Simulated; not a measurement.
# Pulling apart: H, between Co atomic chains, part 4 of 5

Aim: conductance and force as the electrodes are drawn apart.

DFT PBE, plane waves, PAW; relaxation of a junction, electrodes held but for their tips (the session's first sound run).

So far. Step 7 (Transmission, displacement 0.6 Å): The transmission at the computed energy nearest the Fermi level is 0.521 and 0.741 for spin up and down, with 1 spin-up and 4 spin-down channels open in the lead. The lead's Hamiltonian steps by 46.4 meV, which the program calls too much for a lead. Step 8 (Relaxation of the scattering region, displacement 0.9 Å): The largest force component on a free atom ends at 0.013 eV/Å, under the limit of 0.07.

### 9. Transmission between the leads, displacement 0.9 Å

This step: DFT PBE, plane waves, PAW; transmission of a junction between electrodes.

The transmission is computed for this geometry in the same way.

Input file input.yaml:

```yaml
crystal:
  lattice:
    - [7.0, 0.0, 0.0]
    - [0.0, 7.0, 0.0]
    - [0.0, 0.0, 27.69]
  atoms:
    - { symbol: Co, position: [0.5, 0.5, 0.0], spin: 2.01 }
    - { symbol: Co, position: [0.5, 0.5, 0.077645359], spin: 2.02 }
    - { symbol: Co, position: [0.5, 0.5, 0.155290719], spin: 2.04 }
    - { symbol: Co, position: [0.5, 0.5, 0.232936078], spin: 2.02 }
    - { symbol: Co, position: [0.5, 0.5, 0.321846219], spin: 2.12 }
    - { symbol: Co, position: [0.5, 0.5, 0.3990850089], spin: 1.86 }
    - { symbol: H, position: [0.5, 0.5, 0.4611635634] }
    - { symbol: Co, position: [0.5, 0.5, 0.5232457747], spin: 1.86 }
    - { symbol: Co, position: [0.5, 0.5, 0.6004642336], spin: 2.12 }
    - { symbol: Co, position: [0.5, 0.5, 0.689418563], spin: 2.02 }
    - { symbol: Co, position: [0.5, 0.5, 0.767063922], spin: 2.04 }
    - { symbol: Co, position: [0.5, 0.5, 0.844709281], spin: 2.02 }
    - { symbol: Co, position: [0.5, 0.5, 0.922354641], spin: 2.01 }
magnetization:
  spin_polarized: true
kpoints:
  mp_grid: { grid: [1, 1, 4] }
scf:
  occupations: { method: fermi_dirac, width: 0.05 }
hamiltonian:
  xc: pbe
output:
  transmission:
    leads: [[12, 0]]
    e_range: [-0.5, 0.5]
    de: 0.05
    kmesh: [1, 1]
    reduced_basis: true
  write_potential: true
  write_density: true
  volumetric_format: npy
basis:
  ecutwfc: "340 eV"
```

Run with:

```
$ dft run input.yaml --threads 8 --pin off --max-ram 16384MiB --backend cpu --events-out ev --progress --plain --runs-dir out
```

Numbers of over 12 decimals in the logs are rounded to 6 here.

Log:

```text
[...]
k-point 2 ↓: bands = [... 99 lower, -1.6952, -1.6547, -1.5635, -1.5536, -1.5060, -1.5039, -1.5024, -1.4583, ... 31 higher]
--- Transmission ---
  basis      : 349 plane waves across, 32 finite elements along
  points     : 1, standing for a mesh of 1 x 1
[...]
channels       : 1.000000e0 up, 4.000000e0 down
[...]
junction   : crystal 0 to crystal 0, -0.38 to 25.16 Å
    transmission   : 5.132155e-1 up, 6.749113e-1 down
[...]
[key lines of the parts left out:]
SCF converged after 2 iterations
Magnetization: 26.9842 μB (115.9921 up, 89.0079 down)
Free energy (F): -61491.981907 eV
Fermi energy:    -2.130060 eV
```

It took 6.7 min on 8 threads of Arm Neoverse V2, shared host; peak memory 3.6 GiB.

The transmission at the computed energy nearest the Fermi level is 0.513 and 0.675 for spin up and down, with 1 spin-up and 4 spin-down channels open in the lead. The lead's Hamiltonian steps by 46.0 meV, which the program calls too much for a lead.

### 10. Relaxing the junction, displacement 1.2 Å

This step: DFT PBE, plane waves, PAW; relaxation of a junction, electrodes held but for their tips.

The electrodes are moved to a displacement of 1.2 Å, starting from the last relaxed geometry, with the added length put in thirds behind each tip atom and into one gap between the tips; the free atoms then relax.

The cell differs from the one that the last finished run ended in (c 27.690 → 27.990 Å).

Input file input.yaml:

```yaml
crystal:
  lattice:
    - [7.0, 0.0, 0.0]
    - [0.0, 7.0, 0.0]
    - [0.0, 0.0, 27.99]
  atoms:
    - { symbol: Co, position: [0.5, 0.5, 0.0], spin: 2.02 }
    - { symbol: Co, position: [0.5, 0.5, 0.076813147], spin: 2.02 }
    - { symbol: Co, position: [0.5, 0.5, 0.153626295], spin: 2.05 }
    - { symbol: Co, position: [0.5, 0.5, 0.230439443], spin: 2.03 }
    - { symbol: Co, position: [0.5, 0.5, 0.318396635], spin: 2.12 }
    - { symbol: Co, position: [0.5, 0.5, 0.398380275], spin: 1.86 }
    - { symbol: H, position: [0.5, 0.5, 0.459793464] }
    - { symbol: Co, position: [0.5, 0.5, 0.524782976], spin: 1.86 }
    - { symbol: Co, position: [0.5, 0.5, 0.604746503], spin: 2.12 }
    - { symbol: Co, position: [0.5, 0.5, 0.69274741], spin: 2.03 }
    - { symbol: Co, position: [0.5, 0.5, 0.769560557], spin: 2.05 }
    - { symbol: Co, position: [0.5, 0.5, 0.846373705], spin: 2.02 }
    - { symbol: Co, position: [0.5, 0.5, 0.923186853], spin: 2.02 }
magnetization:
  spin_polarized: true
kpoints:
  mp_grid: { grid: [1, 1, 1] }
scf:
  occupations: { method: fermi_dirac, width: 0.1 }
hamiltonian:
  xc: pbe
relax:
  constraints: [{ sites: [0, 1, 2, 3, 9, 10, 11, 12] }]
  f_tol: 0.07
  max_steps: 30
basis:
  ecutwfc: "340 eV"
```

Log:

```text
[...]
Crystal: 13 atoms, lattice volume = 1371.510 Å³
Basis set: ecut = 340 eV, 19665 PW (Γ), exchange–correlation on 90×90×360 points (8 copies of the dense FFT grid, shifted against one another)
Bands: 138, of which v1, the nominal top of the filled ones, is band 103 counted from 1 (102 counted from 0)
Symmetry: 8 space group operations
[...]
- { symbol: Co, position: [0.500000, 0.500000, 0.399093] }
    - { symbol: H, position: [0.500000, 0.500000, 0.461551] }
    - { symbol: Co, position: [0.500000, 0.500000, 0.524007] }
    - { symbol: Co, position: [0.500000, 0.500000, 0.600447] }
    - { symbol: Co, position: [0.500000, 0.500000, 0.692747] }
    - { symbol: Co, position: [0.500000, 0.500000, 0.769561] }
    - { symbol: Co, position: [0.500000, 0.500000, 0.846373705] }
    - { symbol: Co, position: [0.500000, 0.500000, 0.923187] }
[key lines of the parts left out:]
SCF converged after 6 iterations
Magnetization: 27.1891 μB (116.0946 up, 88.9054 down)
Free energy (F): -61491.808239 eV
Fermi energy:    -2.114641 eV
```

The job ended after 14 s (8 threads; peak memory 1.3 GiB).

The largest force component on a free atom ends at 0.006 eV/Å, under the limit of 0.07. The apex atoms end 3.50 Å apart, and their nearest bridge atoms lie at 1.75 Å (Co–H) and 1.75 Å (Co–H).

### 11. Transmission between the leads, displacement 1.2 Å

This step: DFT PBE, plane waves, PAW; transmission of a junction between electrodes.

The transmission is computed for this geometry in the same way.

Input file input.yaml:

```yaml
crystal:
  lattice:
    - [7.0, 0.0, 0.0]
    - [0.0, 7.0, 0.0]
    - [0.0, 0.0, 27.99]
  atoms:
    - { symbol: Co, position: [0.5, 0.5, 0.0], spin: 2.02 }
    - { symbol: Co, position: [0.5, 0.5, 0.076813147], spin: 2.02 }
    - { symbol: Co, position: [0.5, 0.5, 0.153626295], spin: 2.05 }
    - { symbol: Co, position: [0.5, 0.5, 0.230439443], spin: 2.03 }
    - { symbol: Co, position: [0.5, 0.5, 0.3226326686], spin: 2.14 }
    - { symbol: Co, position: [0.5, 0.5, 0.3990927934], spin: 1.9 }
    - { symbol: H, position: [0.5, 0.5, 0.4615514695] }
    - { symbol: Co, position: [0.5, 0.5, 0.524007088], spin: 1.9 }
    - { symbol: Co, position: [0.5, 0.5, 0.6004465015], spin: 2.14 }
    - { symbol: Co, position: [0.5, 0.5, 0.69274741], spin: 2.03 }
    - { symbol: Co, position: [0.5, 0.5, 0.769560557], spin: 2.05 }
    - { symbol: Co, position: [0.5, 0.5, 0.846373705], spin: 2.02 }
    - { symbol: Co, position: [0.5, 0.5, 0.923186853], spin: 2.02 }
magnetization:
  spin_polarized: true
kpoints:
  mp_grid: { grid: [1, 1, 4] }
scf:
  occupations: { method: fermi_dirac, width: 0.05 }
hamiltonian:
  xc: pbe
output:
  transmission:
    leads: [[12, 0]]
    e_range: [-0.5, 0.5]
    de: 0.05
    kmesh: [1, 1]
    reduced_basis: true
  write_potential: true
  write_density: true
  volumetric_format: npy
basis:
  ecutwfc: "340 eV"
```

Log:

```text
[...]
Crystal: 13 atoms, lattice volume = 1371.510 Å³
Basis set: ecut = 340 eV, 19665 PW (Γ)
Bands: 138, of which v1, the nominal top of the filled ones, is band 103 counted from 1 (102 counted from 0)
Symmetry: 8 space group operations
[...]
k-points: 3 of 4 (time reversal used)
[...]
k-point 2 ↓: bands = [... 99 lower, -1.7461, -1.7088, -1.5758, -1.5687, -1.5532, -1.5082, -1.5035, -1.4675, ... 31 higher]
--- Transmission ---
  basis      : 349 plane waves across, 32 finite elements along
  points     : 1, standing for a mesh of 1 x 1
[...]
channels       : 1.000000e0 up, 4.000000e0 down
[...]
junction   : crystal 0 to crystal 0, -0.38 to 25.46 Å
    transmission   : 4.899079e-1 up, 6.109010e-1 down
[...]
[key lines of the parts left out:]
SCF converged after 2 iterations
Magnetization: 27.0108 μB (116.0054 up, 88.9946 down)
Free energy (F): -61491.819972 eV
Fermi energy:    -2.117102 eV
```

It took 5.4 min on 8 threads; peak memory 3.7 GiB.

The transmission by energy, zero at the Fermi level:

| energy (eV) | spin up | spin down |
| --- | --- | --- |
| -0.500 | 0.464 | 0.232 |
| -0.450 | 0.466 | 0.244 |
| -0.400 | 0.468 | 0.255 |
| -0.350 | 0.470 | 0.266 |
| -0.300 | 0.473 | 0.279 |
| -0.250 | 0.476 | 0.295 |
| -0.200 | 0.478 | 0.315 |
| -0.150 | 0.481 | 0.345 |
| -0.100 | 0.484 | 0.391 |
| -0.050 | 0.487 | 0.469 |
| 0.000 | 0.490 | 0.611 |
| 0.050 | 0.492 | 0.868 |
| 0.100 | 0.495 | 1.27 |
| 0.150 | 0.497 | 1.71 |
| 0.200 | 0.498 | 1.99 |
| 0.250 | 0.500 | 2.10 |
| 0.300 | 0.501 | 2.10 |
| 0.350 | 0.501 | 1.96 |
| 0.400 | 0.502 | 1.49 |
| 0.450 | 0.502 | 1.05 |
| 0.500 | 0.501 | 0.812 |

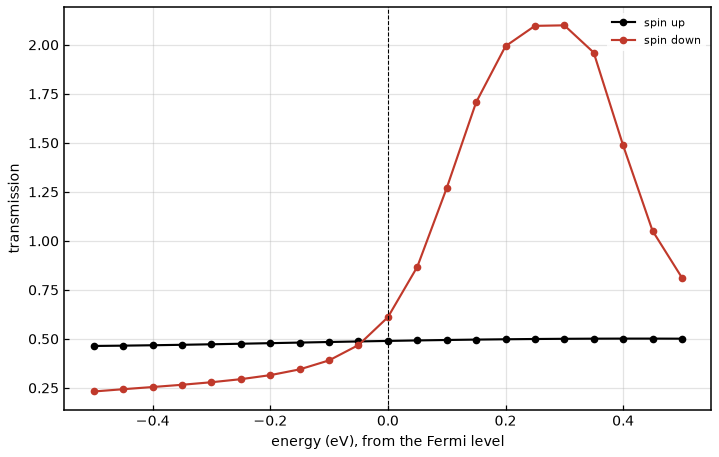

Transmission, plotted against energy.

The transmission at the computed energy nearest the Fermi level is 0.490 and 0.611 for spin up and down, with 1 spin-up and 4 spin-down channels open in the lead. The lead's Hamiltonian steps by 43.2 meV, which the program calls too much for a lead.

### 12. Relaxation of the scattering region, displacement 1.6 Å

This step: DFT PBE, plane waves, PAW; relaxation of a junction, electrodes held but for their tips.

The electrodes are moved to a displacement of 1.6 Å, starting from the last relaxed geometry, with the added length put in thirds behind each tip atom and into one gap between the tips; the free atoms then relax.

The cell differs from the one that the last finished run ended in (c 27.990 → 28.390 Å).

Input file input.yaml:

```yaml
crystal:
  lattice:
    - [7.0, 0.0, 0.0]
    - [0.0, 7.0, 0.0]
    - [0.0, 0.0, 28.39]
  atoms:
    - { symbol: Co, position: [0.5, 0.5, 0.0], spin: 2.02 }
    - { symbol: Co, position: [0.5, 0.5, 0.075730891], spin: 2.01 }
    - { symbol: Co, position: [0.5, 0.5, 0.151461782], spin: 2.06 }
    - { symbol: Co, position: [0.5, 0.5, 0.227192674], spin: 2.05 }
    - { symbol: Co, position: [0.5, 0.5, 0.318086946], spin: 2.14 }
    - { symbol: Co, position: [0.5, 0.5, 0.398166278], spin: 1.9 }
    - { symbol: H, position: [0.5, 0.5, 0.459744944] }
    - { symbol: Co, position: [0.5, 0.5, 0.526017086], spin: 1.9 }
    - { symbol: Co, position: [0.5, 0.5, 0.606075998], spin: 2.14 }
    - { symbol: Co, position: [0.5, 0.5, 0.697076436], spin: 2.05 }
    - { symbol: Co, position: [0.5, 0.5, 0.772807326], spin: 2.06 }
    - { symbol: Co, position: [0.5, 0.5, 0.848538218], spin: 2.01 }
    - { symbol: Co, position: [0.5, 0.5, 0.924269109], spin: 2.02 }
magnetization:
  spin_polarized: true
kpoints:
  mp_grid: { grid: [1, 1, 1] }
scf:
  occupations: { method: fermi_dirac, width: 0.1 }
hamiltonian:
  xc: pbe
relax:
  constraints: [{ sites: [0, 1, 2, 3, 9, 10, 11, 12] }]
  f_tol: 0.07
  max_steps: 30
basis:
  ecutwfc: "340 eV"
```

Log:

```text
[...]
Crystal: 13 atoms, lattice volume = 1391.110 Å³
Basis set: ecut = 340 eV, 19825 PW (Γ), exchange–correlation on 90×90×360 points (8 copies of the dense FFT grid, shifted against one another)
Bands: 138, of which v1, the nominal top of the filled ones, is band 103 counted from 1 (102 counted from 0)
Symmetry: 8 space group operations
[...]
- { symbol: Co, position: [0.5, 0.5, 0.324854] }
    - { symbol: Co, position: [0.5, 0.5, 0.399907] }
    - { symbol: H, position: [0.5, 0.5, 0.461928] }
    - { symbol: Co, position: [0.5, 0.5, 0.523957] }
    - { symbol: Co, position: [0.5, 0.5, 0.599013] }
    - { symbol: Co, position: [0.5, 0.5, 0.697076436] }
    - { symbol: Co, position: [0.5, 0.5, 0.772807326] }
    - { symbol: Co, position: [0.5, 0.5, 0.848538218] }
    - { symbol: Co, position: [0.5, 0.5, 0.924269109] }
[key lines of the parts left out:]
SCF converged after 10 iterations
Magnetization: 27.3245 μB (116.1623 up, 88.8377 down)
Free energy (F): -61491.522562 eV
Fermi energy:    -2.129827 eV
```

Wall time 21 s (8 threads); peak memory 1.3 GiB.

The largest force component on a free atom ends at 0.012 eV/Å, under the limit of 0.07. The apex atoms end 3.52 Å apart, and their nearest bridge atoms lie at 1.76 Å (Co–H) and 1.76 Å (Co–H).

### 13. The open system, displacement 1.6 Å

This step: DFT PBE, plane waves, PAW; transmission of a junction between electrodes.

The transmission is computed for this geometry in the same way.

Input file input.yaml:

```yaml
crystal:
  lattice:
    - [7.0, 0.0, 0.0]
    - [0.0, 7.0, 0.0]
    - [0.0, 0.0, 28.39]
  atoms:
    - { symbol: Co, position: [0.5, 0.5, 0.0], spin: 2.02 }
    - { symbol: Co, position: [0.5, 0.5, 0.075730891], spin: 2.01 }
    - { symbol: Co, position: [0.5, 0.5, 0.151461782], spin: 2.06 }
    - { symbol: Co, position: [0.5, 0.5, 0.227192674], spin: 2.05 }
    - { symbol: Co, position: [0.5, 0.5, 0.3248544616], spin: 2.15 }
    - { symbol: Co, position: [0.5, 0.5, 0.3999067529], spin: 1.92 }
    - { symbol: H, position: [0.5, 0.5, 0.4619281972] }
    - { symbol: Co, position: [0.5, 0.5, 0.5239567286], spin: 1.92 }
    - { symbol: Co, position: [0.5, 0.5, 0.5990131893], spin: 2.15 }
    - { symbol: Co, position: [0.5, 0.5, 0.697076436], spin: 2.05 }
    - { symbol: Co, position: [0.5, 0.5, 0.772807326], spin: 2.06 }
    - { symbol: Co, position: [0.5, 0.5, 0.848538218], spin: 2.01 }
    - { symbol: Co, position: [0.5, 0.5, 0.924269109], spin: 2.02 }
magnetization:
  spin_polarized: true
kpoints:
  mp_grid: { grid: [1, 1, 4] }
scf:
  occupations: { method: fermi_dirac, width: 0.05 }
hamiltonian:
  xc: pbe
output:
  transmission:
    leads: [[12, 0]]
    e_range: [-0.5, 0.5]
    de: 0.05
    kmesh: [1, 1]
    reduced_basis: true
  write_potential: true
  write_density: true
  volumetric_format: npy
basis:
  ecutwfc: "340 eV"
```

Log:

```text
[...]
Crystal: 13 atoms, lattice volume = 1391.110 Å³
Basis set: ecut = 340 eV, 19825 PW (Γ)
Bands: 138, of which v1, the nominal top of the filled ones, is band 103 counted from 1 (102 counted from 0)
Symmetry: 8 space group operations
[...]
k-points: 3 of 4 (time reversal used)
[...]
k-point 2 ↓: bands = [... 99 lower, -1.8049, -1.7689, -1.5970, -1.5941, -1.5892, -1.5142, -1.5082, -1.4823, ... 31 higher]
--- Transmission ---
  basis      : 349 plane waves across, 33 finite elements along
  points     : 1, standing for a mesh of 1 x 1
[...]
channels       : 1.000000e0 up, 4.000000e0 down
[...]
junction   : crystal 0 to crystal 0, -0.38 to 25.86 Å
    transmission   : 4.259668e-1 up, 5.164749e-1 down
[...]
[key lines of the parts left out:]
SCF converged after 3 iterations
Magnetization: 27.0413 μB (116.0206 up, 88.9794 down)
Free energy (F): -61491.561000 eV
Fermi energy:    -2.099943 eV
```

Wall time 5.1 min (8 threads); peak memory 3.7 GiB.

The transmission at the computed energy nearest the Fermi level is 0.426 and 0.516 for spin up and down, with 1 spin-up and 4 spin-down channels open in the lead. The lead's Hamiltonian steps by 39.3 meV, which the program calls too much for a lead.

### 14. Relaxation of the scattering region, displacement 2.1 Å

This step: DFT PBE, plane waves, PAW; relaxation of a junction, electrodes held but for their tips.

The electrodes are moved to a displacement of 2.1 Å, starting from the last relaxed geometry, with the added length put in thirds behind each tip atom and into one gap between the tips; the free atoms then relax.

The cell differs from the one that the last finished run ended in (c 28.390 → 28.890 Å).

Input file input.yaml:

```yaml
crystal:
  lattice:
    - [7.0, 0.0, 0.0]
    - [0.0, 7.0, 0.0]
    - [0.0, 0.0, 28.89]
  atoms:
    - { symbol: Co, position: [0.5, 0.5, 0.0], spin: 2.03 }
    - { symbol: Co, position: [0.5, 0.5, 0.074420214], spin: 2.01 }
    - { symbol: Co, position: [0.5, 0.5, 0.148840429], spin: 2.07 }
    - { symbol: Co, position: [0.5, 0.5, 0.223260644], spin: 2.07 }
    - { symbol: Co, position: [0.5, 0.5, 0.319232197], spin: 2.15 }
    - { symbol: Co, position: [0.5, 0.5, 0.398754565], spin: 1.92 }
    - { symbol: H, position: [0.5, 0.5, 0.459702602] }
    - { symbol: Co, position: [0.5, 0.5, 0.526426613], spin: 1.92 }
    - { symbol: Co, position: [0.5, 0.5, 0.605953079], spin: 2.15 }
    - { symbol: Co, position: [0.5, 0.5, 0.702319142], spin: 2.07 }
    - { symbol: Co, position: [0.5, 0.5, 0.776739356], spin: 2.07 }
    - { symbol: Co, position: [0.5, 0.5, 0.851159571], spin: 2.01 }
    - { symbol: Co, position: [0.5, 0.5, 0.925579786], spin: 2.03 }
magnetization:
  spin_polarized: true
kpoints:
  mp_grid: { grid: [1, 1, 1] }
scf:
  occupations: { method: fermi_dirac, width: 0.1 }
hamiltonian:
  xc: pbe
relax:
  constraints: [{ sites: [0, 1, 2, 3, 9, 10, 11, 12] }]
  f_tol: 0.07
  max_steps: 30
basis:
  ecutwfc: "340 eV"
```

Log:

```text
[...]
Crystal: 13 atoms, lattice volume = 1415.610 Å³
Basis set: ecut = 340 eV, 20179 PW (Γ), exchange–correlation on 90×90×360 points (8 copies of the dense FFT grid, shifted against one another)
Bands: 138, of which v1, the nominal top of the filled ones, is band 103 counted from 1 (102 counted from 0)
Symmetry: 8 space group operations
[...]
- { symbol: Co, position: [0.5, 0.5, 0.304803] }
    - { symbol: Co, position: [0.5, 0.5, 0.379276] }
    - { symbol: H, position: [0.5, 0.5, 0.437044] }
    - { symbol: Co, position: [0.5, 0.5, 0.494934] }
    - { symbol: Co, position: [0.5, 0.5, 0.566472] }
    - { symbol: Co, position: [0.5, 0.5, 0.702319142] }
    - { symbol: Co, position: [0.5, 0.5, 0.776739356] }
    - { symbol: Co, position: [0.5, 0.5, 0.851160] }
    - { symbol: Co, position: [0.5, 0.5, 0.925580] }
[key lines of the parts left out:]
SCF converged after 12 iterations
Magnetization: 27.0052 μB (116.0026 up, 88.9974 down)
Free energy (F): -61491.262319 eV
Fermi energy:    -2.156895 eV
```

Elapsed: 55 s, on 8 threads; peak memory 1.3 GiB.

The largest force component on a free atom ends at 0.030 eV/Å, under the limit of 0.07. The apex atoms end 3.34 Å apart, and their nearest bridge atoms lie at 1.67 Å (Co–H) and 1.67 Å (Co–H).

### 15. Side by side

Times are for 8 threads of Arm Neoverse V2, shared host. Results by setting:

| no. | displacement (Å) | energy at zero smearing less the lowest (eV) | time | memory (GiB) |
| --- | --- | --- | --- | --- |
| 1 | 0 | 0.05254 | 14 s | 1.2 |
| 2 | 0.3 | 0 | 12 s | 1.2 |
| 3 | 0.6 | 0.07352 | 17 s | 1.3 |
| 4 | 0.9 | 0.1562 | 17 s | 1.3 |
| 5 | 1.2 | 0.2447 | 14 s | 1.3 |
| 6 | 1.6 | 0.5328 | 21 s | 1.3 |
| 7 | 2.1 | 0.7696 | 55 s | 1.3 |

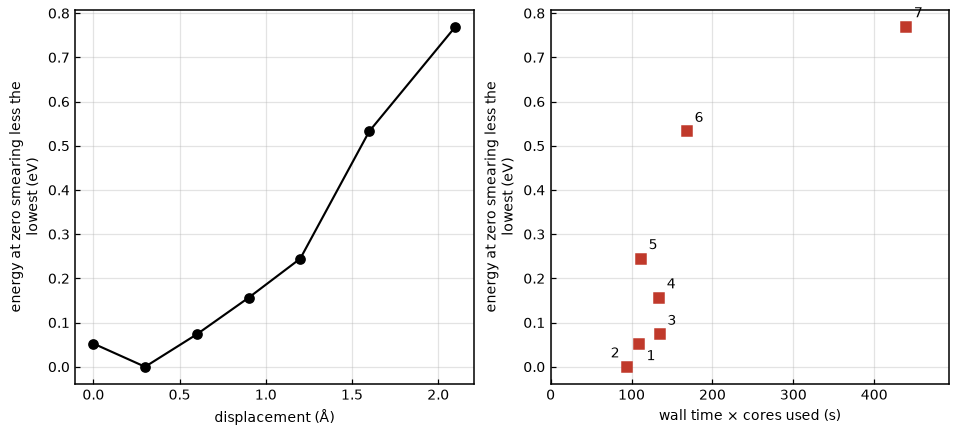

The series as plots; the last panel sets the first result against cost, with the runs numbered as in the table.

[end of part 4 of 5]

[Logs are printed without paths, hosts, clocks, repeated set-up lines and the standing remarks that a program may print on its own settings, such as how far it seeks lower states.]

[Hosts, paths, dates, database ids (printed as entryN), source tags and the programs' standing remarks are cut or masked in the printed files.]
